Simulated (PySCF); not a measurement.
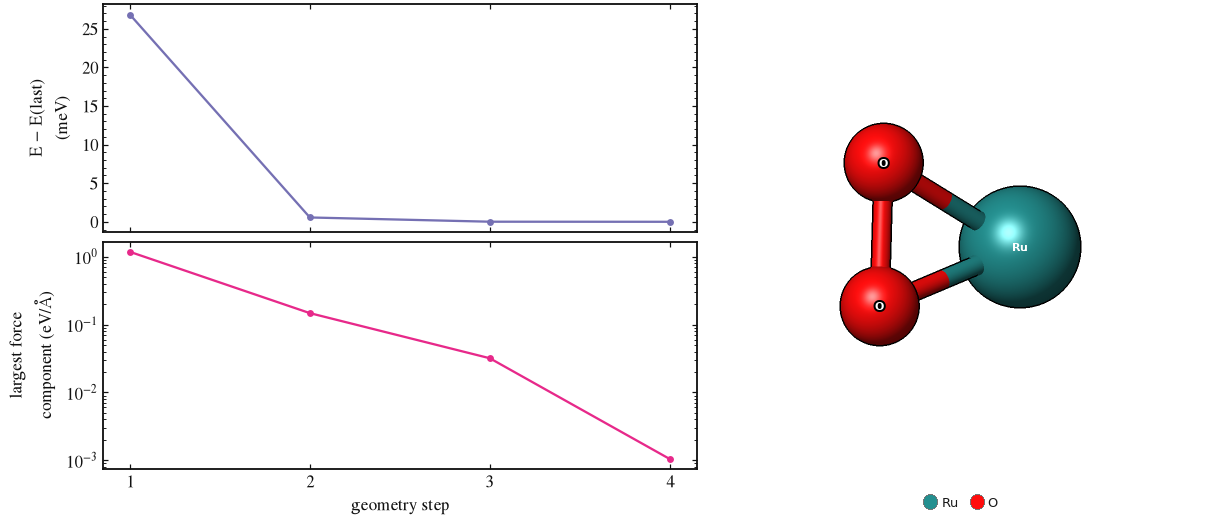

Beside the plot: the molecule at the start.

History of a geometry optimisation. RuO2 molecule, multiplicity 3; UKS-based PBE0, Ru def2-TZVP with ECP28, O def2-TZVP; non-relativistic Hamiltonian with scalar-relativistic core potentials; density fitting in PySCF 2.14.0. The start has point group C2v, which is kept. A held symmetry can leave a saddle point.

The optimisation met its thresholds at geometry 4, counting the start as the first. The energy fell by about 27 meV from the first step to the last. The largest force component goes from about 1.2 eV/Å at the start to 10⁻³ eV/Å at the end.

Cost: the PySCF run behind this (3 atoms in its input) needed 4.5 s (wall time) on 4 threads (processor not recorded).
